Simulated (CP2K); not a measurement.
**CH5FSn (SMILES [CH3][SnH2][F]): PM3**

Aim: the vertical singlet–triplet gap of CH5FSn at PM3, from 2 runs. 

The calculation is run with CP2K 2026.2.

1 further run of the same task is left out (set aside as unsound or not needed).

**1. The structure to begin with**

The species is CH5FSn (8 atoms), meant as a singlet with charge 0. As SMILES, `[CH3][SnH2][F]`. The shape is that of a PBE0-D4/def2-TZVP optimisation.

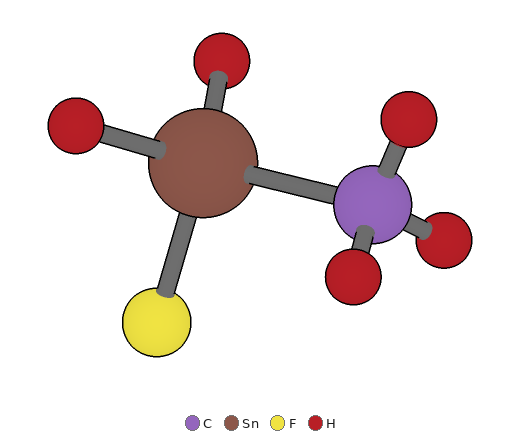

The structure, seen from a chosen angle (carbon purple, tin brown, fluorine yellow, hydrogen red).

**2. Energy and forces at PM3**

File qs.inp:

```
&global
 project qs
 run_type ENERGY_FORCE
 print_level MEDIUM
&end global

&force_eval
 method QUICKSTEP
 &dft
  &qs
   method PM3
   eps_default 1.0E-10
   &se
    &coulomb
     cutoff [angstrom] 50
     rc_range [angstrom] 0
    &end coulomb
    &exchange
     cutoff [angstrom] 50
     rc_range [angstrom] 0
    &end exchange
   &end se
  &end qs
  &poisson
   periodic NONE
   poisson_solver ANALYTIC
  &end poisson
  &scf
   scf_guess ATOMIC
   eps_scf 1.0E-06
   max_scf 30
   &ot
    minimizer DIIS
    preconditioner FULL_SINGLE_INVERSE
   &end ot
   &outer_scf
    eps_scf 1.0E-06
    max_scf 5
   &end outer_scf
  &end scf
  &print
   &moments
    periodic F
    reference COM
    max_moment 1
   &end moments
   &mo_cubes
    nlumo 3
    nhomo -1
    write_cube F
   &end mo_cubes
   &hirshfeld OFF
   &end hirshfeld
  &end print
 &end dft
 &subsys
  &cell
   abc 14.1 13.4 12.9
   periodic NONE
  &end cell
  &coord
   C      5.905750     7.601300     5.985850
   Sn     7.589650     6.384000     6.426150
   F      7.517850     4.975200     5.106650
   H      6.004250     8.004900     4.978650
   H      5.000150     6.998200     6.045450
   H      5.836150     8.424800     6.697650
   H      7.506150     5.566600     7.921350
   H      9.099850     7.132600     6.162750
  &end coord
 &end subsys
 &print
  &forces ON
  &end forces
 &end print
&end force_eval
```

The run is started by

```sh
$ OMP_NUM_THREADS=1 cp2k.psmp qs.inp > qs.out
```

What it wrote:

```text
CP2K| version string:                                       CP2K version 2026.2
[...]
 GLOBAL| Method name                                                        CP2K
[...]
 GLOBAL| Run type                                                   ENERGY_FORCE
[...]
                             - Atoms:                                          8
[...]
                             - Spherical basis functions:                     17
[...]
 Number of electrons:                                                         20
[...]
     1 OT DIIS     0.80E-01    0.0     0.28311440       -23.2661398453 -2.33E+01
[...]
    15 OT DIIS     0.80E-01    0.0     0.00000080       -26.3587892278 -3.35E-11
  *** SCF run converged in    15 steps ***
  Core-core repulsion energy [eV]:                            848.94874837590930
  Core Hamiltonian energy [eV]:                             -1175.24920798399421
  Two-electron integral energy [eV]:                         -781.91734412567303
  Electronic energy [eV]:                                   -1566.20788004683072
  Total energy [eV]:                                         -717.25913167092153
  Atomic reference energy [eV]:                               715.65877902890634
  Heat of formation [kcal/mol]:                               -36.90501157307489
[...]
 SE_DIPOLE| Moment [Debye]          0.43338499      -2.13746716      -1.51201551
 SE_DIPOLE| Derivative [a.u.]       0.00000000       0.00000000       0.00000000
 *** WARNING in qs_scf_post_se.F:140 :: Printing of MO cube files not ***
 *** implemented for Semi-Empirical method.                           ***
 ENERGY| Total FORCE_EVAL ( QS ) energy [hartree]            -26.358789227786524
 FORCES| Atomic forces [hartree/bohr]
 FORCES|   Atom     x               y               z               |f|
 FORCES|      1  7.57179656E-04  4.26324348E-04  1.22335140E-03   1.50055394E-03
 FORCES|      2  8.62018082E-03 -3.45373568E-03  4.75333894E-03   1.04321637E-02
 FORCES|      3 -5.53784768E-04 -1.32370352E-03 -1.68395393E-03   2.21236738E-03
 FORCES|      4 -1.24714977E-03  7.87244399E-04 -5.11610051E-04   1.56105129E-03
 FORCES|      5 -1.27654352E-03  7.85267329E-04 -4.72252626E-04   1.57137859E-03
 FORCES|      6 -6.69177765E-04  1.43376136E-04 -5.23631142E-04   8.61710607E-04
 FORCES|      7  9.00330726E-05  4.17228478E-03 -4.60667463E-03   6.21590841E-03
 FORCES|      8 -5.72073773E-03 -1.53705778E-03  1.82143204E-03   6.19733826E-03
 FORCES| Sum     2.77555756E-17 -4.85722573E-16  4.16333634E-17
 FORCES| Total atomic force                                       4.88293075E-16
[...]
```

Wall time 2.2 s (1 thread of Intel Xeon Platinum 8259CL at 2.50GHz (Skylake/Cascade Lake), shared host); peak memory 0.19 GiB.

**3. The triplet at the same level**

File molecule.inp:

```
&GLOBAL
    PROJECT molecule
    RUN_TYPE ENERGY_FORCE
    PRINT_LEVEL MEDIUM
&END GLOBAL

&FORCE_EVAL
    METHOD Quickstep
    &DFT
        MULTIPLICITY 3
        UKS T
        # Quickstep
        &QS
            METHOD PM3
            EPS_DEFAULT 1.0E-10
            &SE
                &COULOMB
                    CUTOFF [angstrom] 50
                    RC_RANGE [angstrom] 0
                &END COULOMB
                &EXCHANGE
                    CUTOFF [angstrom] 50
                    RC_RANGE [angstrom] 0
                &END EXCHANGE
            &END SE
        &END QS
        # isolated system
        &POISSON
            PERIODIC NONE
            POISSON_SOLVER ANALYTIC
        &END POISSON
        &SCF
            SCF_GUESS ATOMIC
            EPS_SCF 1.0E-06
            MAX_SCF 30
            &OT
                MINIMIZER DIIS
                PRECONDITIONER FULL_ALL
            &END OT
            &OUTER_SCF
                EPS_SCF 1.0E-06
                MAX_SCF 8
            &END OUTER_SCF
        &END SCF
        # extra output
        &PRINT
            &MOMENTS
                PERIODIC F
                REFERENCE COM
                MAX_MOMENT 1
            &END MOMENTS
            &MO_CUBES
                NLUMO 3
                NHOMO -1
                WRITE_CUBE F
            &END MO_CUBES
            &HIRSHFELD OFF
            &END HIRSHFELD
        &END PRINT
    &END DFT
    &SUBSYS
        &CELL
            ABC 14.1 13.4 12.9
            PERIODIC NONE
        &END CELL
        &COORD
            C      5.905750     7.601300     5.985850
            Sn     7.589650     6.384000     6.426150
            F      7.517850     4.975200     5.106650
            H      6.004250     8.004900     4.978650
            H      5.000150     6.998200     6.045450
            H      5.836150     8.424800     6.697650
            H      7.506150     5.566600     7.921350
            H      9.099850     7.132600     6.162750
        &END COORD
    &END SUBSYS
    &PRINT
        &FORCES ON
        &END FORCES
    &END PRINT
&END FORCE_EVAL
```

The run is started by

```sh
$ OMP_NUM_THREADS=1 cp2k.psmp -i molecule.inp > molecule.out 2>&1
```

What it wrote:

```text
CP2K| version string:                                       CP2K version 2026.2
[...]
 GLOBAL| Method name                                                        CP2K
[...]
 GLOBAL| Run type                                                   ENERGY_FORCE
[...]
                             - Atoms:                                          8
[...]
                             - Spherical basis functions:                     17
[...]
 Number of electrons:                                                         11
[...]
     1 OT DIIS     0.15E+00    0.1     0.17577692       -23.1750267180 -2.32E+01
[...]
    14 OT DIIS     0.15E+00    0.0     0.00000058       -26.2380102477 -3.82E-10
  *** SCF run converged in    14 steps ***
  Core-core repulsion energy [eV]:                            848.94874837590930
  Core Hamiltonian energy [eV]:                             -1176.30003654103780
  Two-electron integral energy [eV]:                         -773.24256063226221
  Electronic energy [eV]:                                   -1562.92131685716890
  Total energy [eV]:                                         -713.97256848125960
  Atomic reference energy [eV]:                               715.65877902890634
  Heat of formation [kcal/mol]:                                38.88494206950469
[...]
 SE_DIPOLE| Moment [Debye]          0.05546921      -1.90325722      -1.07628061
 SE_DIPOLE| Derivative [a.u.]       0.00000000       0.00000000       0.00000000
 *** WARNING in qs_scf_post_se.F:140 :: Printing of MO cube files not ***
 *** implemented for Semi-Empirical method.                           ***
 ENERGY| Total FORCE_EVAL ( QS ) energy [hartree]            -26.238010247699229
 FORCES| Atomic forces [hartree/bohr]
 FORCES|   Atom     x               y               z               |f|
 FORCES|      1  8.71206180E-03 -1.47752327E-03  1.45043517E-03   8.95471150E-03
 FORCES|      2 -5.76172429E-02 -3.11239900E-02  1.22554085E-02   6.66231527E-02
 FORCES|      3  5.89778340E-04  1.32717690E-03 -2.92467542E-04   1.48147706E-03
 FORCES|      4 -3.06648347E-03  1.76928999E-03 -5.75811884E-04   3.58681855E-03
 FORCES|      5 -2.59400684E-03 -1.18915657E-04 -6.75349734E-04   2.68311567E-03
 FORCES|      6 -1.67420120E-03  6.76992229E-04 -1.21600539E-03   2.17713969E-03
 FORCES|      7  3.27441481E-03  3.82691686E-03 -3.52451776E-03   6.14730107E-03
 FORCES|      8  5.23756795E-02  2.51200529E-02 -7.42169137E-03   5.85603139E-02
 FORCES| Sum    -9.71445147E-17 -2.91433544E-16 -1.94289029E-16
 FORCES| Total atomic force                                       3.63481491E-16
[...]
```

It took 3.3 s on 1 thread of Intel Xeon Platinum 8259CL at 2.50GHz (Skylake/Cascade Lake), shared host; peak memory 0.19 GiB.

**4. Results**

Level: PM3.

```
                                          quantity           value
                             singlet: total energy    -26.35879 Eh
                            singlet: dipole moment          2.65 D
singlet: heat of formation at this unrelaxed shape  -36.9 kcal/mol
                 singlet: largest force on an atom      0.536 eV/Å
                             triplet: total energy    -26.23801 Eh
                            triplet: dipole moment          2.19 D
triplet: heat of formation at this unrelaxed shape   38.9 kcal/mol
                 triplet: largest force on an atom      3.426 eV/Å
  vertical energy of the triplet above the singlet        3.287 eV
```

**Reading.** At this shape the triplet lies 3.29 eV (317 kJ/mol) above the singlet. The largest force (singlet) is 0.54 eV/Å: the shape isn't a stationary point for this species at this level.
